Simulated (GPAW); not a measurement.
Property calculation of CH$_{7}$NSi

The run: property calculation of CH$_{7}$NSi, SMILES C[SiH2]N. Method and program: PBE/real-space grid, RKS, scalar-relativistic datasets (GPAW 26.7.0).

The geometry comes from this level: PBE0-D4/def2-TZVP.

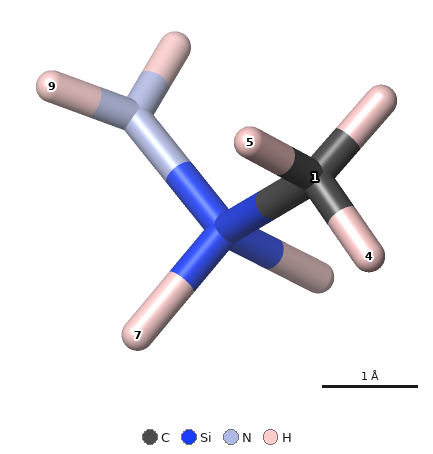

**Figure 1.** The structure (stick view, seen at a tilt; atoms are numbered from 1 in the order of the input).

**Key numbers**

- outcome: converged
- energy relative to the program's reference atoms: −48.7730 eV
- largest force: 0.364 eV/Å
- HOMO: −5.87 eV
- LUMO: −0.70 eV
- dipole moment: 1.47 D
- hardware: 1 thread of AMD EPYC (Zen 3), 192 GiB of memory available, shared host
- wall time: 30 s
- peak memory: 0.79 GiB

**The input (mol_sp.py)**
```python
import numpy as np
from ase.io import read
from ase.units import Debye
from gpaw import GPAW

mol = read("mol.sdf")
mol.center(vacuum=4.5)

gpaw_calc = GPAW(mode="fd", h=0.18, xc="PBE", maxiter=150, txt="-")
mol.calc = gpaw_calc

energy = mol.get_potential_energy()
print(f"Energy: {energy:.5f} eV")
forces = mol.get_forces()
print("Forces (eV/Ang)")
for symbol, f in zip(mol.symbols, forces):
    print(f'{symbol:2} {f[0]:9.4f} {f[1]:9.4f} {f[2]:9.4f}')
dipole = mol.get_dipole_moment() / Debye
print(f"Dipole: {np.linalg.norm(dipole):.3f} D")
homo, lumo = gpaw_calc.get_homo_lumo()
print(f"HOMO = {homo:.3f} eV")
print(f"LUMO = {lumo:.3f} eV")
print(f"Gap                     {lumo - homo:.3f} eV")
```

**File mol.sdf**
```

     RDKit          3D

 10  9  0  0  0  0  0  0  0  0999 V2000
   -1.1640    0.5237   -0.5505 C   0  0  0  0  0  0  0  0  0  0  0  0
    0.2013   -0.6652   -0.0767 Si  0  0  0  0  0  4  0  0  0  0  0  0
    1.4781   -0.0209    0.8797 N   0  0  0  0  0  0  0  0  0  0  0  0
   -1.9218    0.0163   -1.1550 H   0  0  0  0  0  0  0  0  0  0  0  0
   -0.7732    1.3610   -1.1345 H   0  0  0  0  0  0  0  0  0  0  0  0
   -1.6579    0.9309    0.3357 H   0  0  0  0  0  0  0  0  0  0  0  0
    0.8185   -1.1924   -1.3249 H   0  0  0  0  0  0  0  0  0  0  0  0
   -0.3992   -1.7842    0.7005 H   0  0  0  0  0  0  0  0  0  0  0  0
    2.1652    0.5930    0.4744 H   0  0  0  0  0  0  0  0  0  0  0  0
    1.3362    0.1867    1.8544 H   0  0  0  0  0  0  0  0  0  0  0  0
  2  1  1  0
  3  2  1  0
  4  1  1  0
  5  1  1  0
  6  1  1  0
  7  2  1  0
  8  2  1  0
  9  3  1  0
 10  3  1  0
M  END
$$$$
```

Command:
```bash
python3 mol_sp.py
```

**The program's output**
```
__  _  _
 | _ |_)|_||  |
 |__||  | ||/\| - 26.7.0

units:  Angstrom and eV
cores:  1
OpenMP: False

Versions:
  Python: 3.12.14
  ASE:    3.29.0
  Numpy:  2.5.5
  Scipy:  1.18.1
  Libxc:  7.0.0

        _gpaw.cpython-312-x86_64-linux-gnu.so

Input parameters:
  mode=FD(),
  h=0.18,
  maxiter=150,
  xc=XC(name='PBE')

Diagonalizing LCAO Hamiltonian
Converting LCAO to fd mode
        .-------------------------------.
       /|                               |
      / |                               |
     /  |                               |
    /   |                               |
   /    |                               |
  /     |                               |
 *      |                               |
 |      |                               |
 |      |               H               |
 |      |        H      N H             |
 |      |         H                     |
 |      |         CHSi                  |
 |      |       H                       |
 |      |             H                 |
 |      .-------------------------------.
 |     /                               /
 |    /                               /
 |   /                               /
 |  /                               /
 | /                               /
 |/                               /
 *-------------------------------*

Atoms  # Å, Bohr magnetons
|   | symbol |        x |        y |        z |    initial magnetic moments |
|---|--------|----------|----------|----------|-----------------------------|
| 0 |      C | 5.257800 | 6.807900 | 5.274400 | ( 0.0000,  0.0000,  0.0000) |
| 1 |     Si | 6.623100 | 5.619000 | 5.748200 | ( 0.0000,  0.0000,  0.0000) |
| 2 |      N | 7.899900 | 6.263300 | 6.704600 | ( 0.0000,  0.0000,  0.0000) |
| 3 |      H | 4.500000 | 6.300500 | 4.669900 | ( 0.0000,  0.0000,  0.0000) |
| 4 |      H | 5.648600 | 7.645200 | 4.690400 | ( 0.0000,  0.0000,  0.0000) |
| 5 |      H | 4.763900 | 7.215100 | 6.160600 | ( 0.0000,  0.0000,  0.0000) |
| 6 |      H | 7.240300 | 5.091800 | 4.500000 | ( 0.0000,  0.0000,  0.0000) |
| 7 |      H | 6.022600 | 4.500000 | 6.525400 | ( 0.0000,  0.0000,  0.0000) |
| 8 |      H | 8.587000 | 6.877200 | 6.299300 | ( 0.0000,  0.0000,  0.0000) |
| 9 |      H | 7.758000 | 6.470900 | 7.679300 | ( 0.0000,  0.0000,  0.0000) |

Unit cell  # Å
| periodic |         x |         y |         z |   lengths |    angles |
|----------|-----------|-----------|-----------|-----------|-----------|
|       no | 13.087000 |  0.000000 |  0.000000 | 13.087000 | 90.000000 |
|       no |  0.000000 | 12.145200 |  0.000000 | 12.145200 | 90.000000 |
|       no |  0.000000 |  0.000000 | 12.179300 | 12.179300 | 90.000000 |

Number of symmetries: 1
Symmetry operations  # r_c * U_cc + t_c -> r_c
|   | kind |            matrix            |
|---|------|------------------------------|
| 0 |  E   |  1, 0, 0,  0, 1, 0,  0, 0, 1 |

BZ-sampling:
  Number of BZ points: 1
  Number of IBZ points: 1

  Monkhorst-Pack size: [1, 1, 1]
  Monkhorst-Pack shift: [0, 0, 0]

K-points  # in reciprocal-cell coordinates
|   |                                coordinates |     weight |
|---|--------------------------------------------|------------|
| 0 | (  0.00000000,   0.00000000,   0.00000000) | 1.00000000 |

Uniform wave function grid shape: (np.int64(71), np.int64(67), np.int64(67))
Spin-components: 1 (collinear spins)
Bands:           16
Projectors:      36
Spin-degeneracy: 2
Datatype:        float64

  Storage: CPU
  Wave functions: 40_796_032 bytes (40_796_032 per core)

Parallelization:
  kpt:    1
  domain: 1
  band:   1

Density:
  Valence electrons: 20.0
  Components: 1
  Grid points: [72 68 68]
  Charge: 0.0  # |e|

Potential:
  Grid points: [72 68 68]

species:
  C:
    name:    Carbon
    Z:       6.0
    valence: 4
    core:    2
    charge:  0.0  # [|e|]
    file:    C.PBE.gz
    compensation charges:
      type: gauss
      rc: 0.20  # [Å]
      lmax: 2
    cutoffs:
      filter: 1.14  # [Å]
      core: 1.14  # [Å]
    projectors
    | kind |    occ | energy [eV] | rcut [Å] |
    |------|--------|-------------|----------|
    |   2s |  2.000 |     -13.751 |    0.635 |
    |   2p |  2.000 |      -5.284 |    0.635 |
    |    s |        |      13.461 |    0.635 |
    |    p |        |      21.927 |    0.635 |
    |    d |        |       0.000 |    0.635 |

    Using partial waves for C as LCAO basis

  Si:
    name:    Silicon
    Z:       14.0
    valence: 4
    core:    10
    charge:  0.0  # [|e|]
    file:    Si.PBE.gz
    compensation charges:
      type: gauss
      rc: 0.33  # [Å]
      lmax: 2
    cutoffs:
      filter: 1.86  # [Å]
      core: 2.06  # [Å]
    projectors
    | kind |    occ | energy [eV] | rcut [Å] |
    |------|--------|-------------|----------|
    |   3s |  2.000 |     -10.812 |    1.058 |
    |   3p |  2.000 |      -4.081 |    1.058 |
    |    s |        |      16.399 |    1.058 |
    |    p |        |      23.130 |    1.058 |
    |    d |        |       0.000 |    1.058 |

    Using partial waves for Si as LCAO basis

  N:
    name:    Nitrogen
    Z:       7.0
    valence: 5
    core:    2
    charge:  0.0  # [|e|]
    file:    N.PBE.gz
    compensation charges:
      type: gauss
      rc: 0.18  # [Å]
      lmax: 2
    cutoffs:
      filter: 1.11  # [Å]
      core: 0.96  # [Å]
    projectors
    | kind |    occ | energy [eV] | rcut [Å] |
    |------|--------|-------------|----------|
    |   2s |  2.000 |     -18.583 |    0.603 |
    |   2p |  3.000 |      -7.089 |    0.529 |
    |    s |        |       8.629 |    0.603 |
    |    p |        |      20.123 |    0.529 |
    |    d |        |       0.000 |    0.577 |

    Using partial waves for N as LCAO basis

  H:
    name:    Hydrogen
    Z:       1.0
    valence: 1
    core:    0
    charge:  0.0  # [|e|]
    file:    H.PBE.gz
    compensation charges:
      type: gauss
      rc: 0.15  # [Å]
      lmax: 2
    cutoffs:
      filter: 0.85  # [Å]
      core: 0.53  # [Å]
    projectors
    | kind |    occ | energy [eV] | rcut [Å] |
    |------|--------|-------------|----------|
    |   1s |  1.000 |      -6.494 |    0.476 |
    |    s |        |      20.717 |    0.476 |
    |    p |        |       0.000 |    0.476 |

    Using partial waves for H as LCAO basis

Reference energy: -10483.125006  # eV

eigensolver:
  PPCG
  Converge bands: occupied
  niter=2

density mixing:
  MSR1-Mixer
  Pratt-step length: 0.05
  Maximum mixing coefficient: 0.75
  Old densities: 10
  SVD Regularization: 0.005
  Good broyden scale: 1.0
  Trust region scale: 1.0
  Backstep threshold: 4.0
  History deletion threshold: 6.0
  Fourier metric: weight=20.0, sigma=0.015

occupation numbers:
  # Zero width

FastPoissonSolver using
    Stencil: 6*3+1=19 point O(h^6) finite-difference Laplacian
    FFT axes: []
    FST axes: [np.int64(1), np.int64(2), np.int64(0)]

xc functional:
  name: PBE with 2 nearest neighbor stencil
interpolation: tri-quintic # 5. degree polynomial

Initialization done in: 3.583 s

convergence criteria:
- Maximum [total energy] change in last 3 cyles: 0.0005 eV / valence electron
- Maximum integral of absolute [dens]ity change: 0.0001 electrons / valence electron
- Maximum integral of absolute [eigenst]ate change: 4e-08 eV^2 / valence electron
maximum number of iterations: 150

SCF iterations
|iter     |     time |      energy | eigst |  dens |
|---------|----------|-------------|-------|-------|
|iter:   1| 00:00:05 |  -54.956288 | +1.26 |       |
|iter:   2| 00:00:07 |  -53.755650 | +0.14 | -0.50 |
|iter:   3| 00:00:09 |  -48.790428 | +0.78 | -0.54 |
|iter:   4| 00:00:11 |  -48.776387 | -0.05 | -1.22 |
|iter:   5| 00:00:13 |  -48.771500 | -1.12 | -1.58 |
|iter:   6| 00:00:15 |  -48.772716c| -2.01 | -2.25 |
|iter:   7| 00:00:17 |  -48.772958c| -2.85 | -2.68 |
|iter:   8| 00:00:19 |  -48.772977c| -3.60 | -3.39 |
|iter:   9| 00:00:20 |  -48.772981c| -4.29 | -3.82 |
|iter:  10| 00:00:22 |  -48.772982c| -4.94 | -4.31c|
|iter:  11| 00:00:24 |  -48.772982c| -5.63 | -4.51c|
|iter:  12| 00:00:26 |  -48.772982c| -6.31 | -4.89c|
|iter:  13| 00:00:28 |  -48.772982c| -7.13 | -5.30c|
|iter:  14| 00:00:30 |  -48.772982c| -7.63c| -5.68c|

Converged in 14 steps
SCF loop duration: 25.809 s (1.843 s/step)
Energy contributions relative to reference atoms: (reference = -10483.125006)

Energy contributions:
  Kinetic:          52.231634
  Coulomb:         -56.649228
  Zero:              0.446680
  External:          0.000000
  Xc:              -44.802068
  Entropy:           0.000000
  Spinorbit:         0.000000
  ----------------------------
  Free energy:     -48.772982
  Extrapolated:    -48.772982

dipole moment: (0.002576, 0.293840, 0.087783)  # |e|*Ang

Fermi level: -3.283
Eigenvalues  # (at kpt = [0.000, 0.000, 0.000])
| band index |      eig [eV] | occ [0-2] |
|------------|---------------|-----------|
|          0 |       -20.944 |     2.000 |
|        ... |               |           |
|          2 |       -12.728 |     2.000 |
|          3 |       -12.035 |     2.000 |
|          4 |        -9.959 |     2.000 |
|          5 |        -9.813 |     2.000 |
|          6 |        -9.157 |     2.000 |
|          7 |        -7.887 |     2.000 |
|          8 |        -7.709 |     2.000 |
|          9 |        -5.866 |     2.000 |
|         10 |        -0.699 |     0.000 |
|         11 |        -0.106 |     0.000 |
|         12 |         0.401 |     0.000 |
|         13 |         0.552 |     0.000 |
|         14 |         0.634 |     0.000 |
|         15 |         1.182 |     0.000 |

Gap: 5.168 eV
Transition (v -> c):
  (s=0, k=0, n=9, [0.00, 0.00, 0.00]) -> (s=0, k=0, n=10, [0.00, 0.00, 0.00])
No difference between direct/indirect transitions
vacuum-level: 0.000  # V
Energy: -48.77298 eV

Forces  # eV/Ang
|        x |        y |        z |
|----------|----------|----------|
| -0.01308 |  0.00614 | -0.00653 |  # C    0
| -0.21289 | -0.11265 | -0.16129 |  # Si   1
|  0.16424 | -0.14005 |  0.08581 |  # N    2
| -0.15688 | -0.09304 | -0.11935 |  # H    3
|  0.06700 |  0.16743 | -0.11424 |  # H    4
| -0.09881 |  0.08215 |  0.16292 |  # H    5
|  0.08580 | -0.06942 | -0.13972 |  # H    6
| -0.05861 | -0.13814 |  0.09248 |  # H    7
|  0.25827 |  0.22514 | -0.12430 |  # H    8
| -0.02856 |  0.07893 |  0.34094 |  # H    9

Force computation time: 0.091  # s
Forces (eV/Ang)
C    -0.0131    0.0061   -0.0065
Si   -0.2129   -0.1127   -0.1613
N     0.1642   -0.1401    0.0858
H    -0.1569   -0.0930   -0.1193
H     0.0670    0.1674   -0.1142
H    -0.0988    0.0821    0.1629
H     0.0858   -0.0694   -0.1397
H    -0.0586   -0.1381    0.0925
H     0.2583    0.2251   -0.1243
H    -0.0286    0.0789    0.3409
Dipole: 1.473 D
HOMO = -5.866 eV
LUMO = -0.699 eV
Gap                     5.168 eV
```

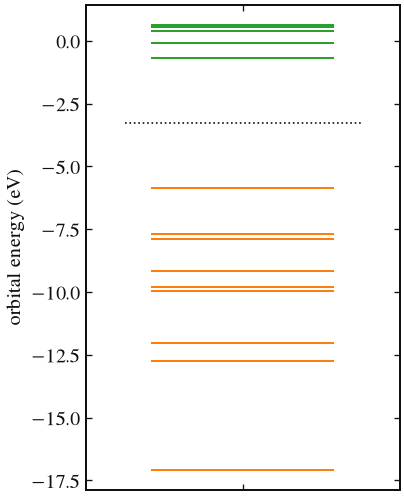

**Figure 2.** Orbital energies near the frontier; the dotted line parts filled from empty levels, and levels within 0.02 eV of each other stand side by side. Highest filled −5.87 eV, lowest empty −0.70 eV, 5.17 eV apart.
